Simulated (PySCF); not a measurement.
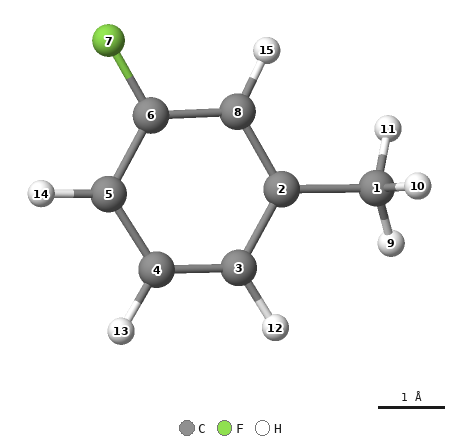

Starting structure of C7H7F. The picture is a ball-and-stick view, seen at a tilt.

The start comes from GFN2-xTB. Its atoms were then displaced at random by about 0.01 Å.

Method: PySCF, PBE0-D3(BJ)/def2-TZVP geometry optimisation, gas phase.

```xyz
15

C     2.2386   -0.1394   -0.0820
C     0.7170   -0.0504   -0.0457
C    -0.0645   -1.2073   -0.0821
C    -1.3921   -1.1448   -0.0172
C    -2.0758    0.0662    0.0664
C    -1.3053    1.2237    0.1068
F    -1.9047    2.4182    0.2001
C     0.0936    1.1859    0.0465
H     2.5489   -0.9775   -0.6293
H     2.6115   -0.1985    0.9364
H     2.6264    0.7792   -0.5300
H     0.4541   -2.1628   -0.1384
H    -2.0320   -2.0483   -0.0474
H    -3.1644    0.1468    0.1279
H     0.6336    2.0916    0.0807
```

Predict the outcome.

Over 6 geometry steps the energy falls by 0.175 eV. H10 moves most after the best rigid fit: 0.18 Å. By element the largest moves are H 0.18 Å, F 0.06 Å, C 0.05 Å. Some distances before and after: C3–C4 1.331 → 1.386 Å, C1–H9 1.048 → 1.092 Å, C8–H15 1.055 → 1.084 Å, C1–C2 1.525 → 1.498 Å. Bond angles that change, for instance: C5–C4–H13 115.3° → 119.5°, C2–C1–H11 108.3° → 111.5°, H9–C1–H10 110.2° → 107.3°.

History of the run:

| step | E − E(0), eV |
| --- | --- |
| 0 | 0.0000 |
| 1 | -0.1381 |
| 2 | -0.1717 |
| 3 | -0.1695 |
| 4 | -0.1748 |
| 5 | -0.1745 |
| 6 | -0.1751 |

The structure at the end:

```xyz
15

C     2.2191   -0.1177   -0.0748
C     0.7228   -0.0482   -0.0393
C    -0.0468   -1.2094   -0.0488
C    -1.4297   -1.1454    0.0095
C    -2.0802    0.0781    0.0775
C    -1.3060    1.2201    0.0834
F    -1.9100    2.4151    0.1447
C     0.0735    1.1798    0.0258
H     2.5623   -0.8805   -0.7767
H     2.6188   -0.3781    0.9097
H     2.6563    0.8377   -0.3674
H     0.4452   -2.1743   -0.1049
H    -2.0125   -2.0593    0.0012
H    -3.1590    0.1555    0.1210
H     0.6307    2.1094    0.0319
```

After the run, drawn alike:

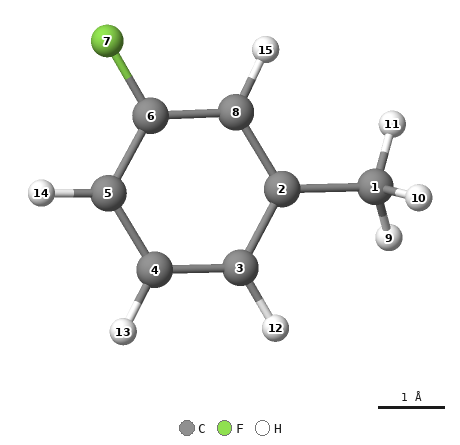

Cost: the PBE0-D3(BJ)/def2-TZVP geometry optimisation behind this (15 atoms in its input) took 2.5 min on 2 threads of Intel Xeon 6975P-C, with a peak memory of 1.8 GiB. The host was shared with other jobs.
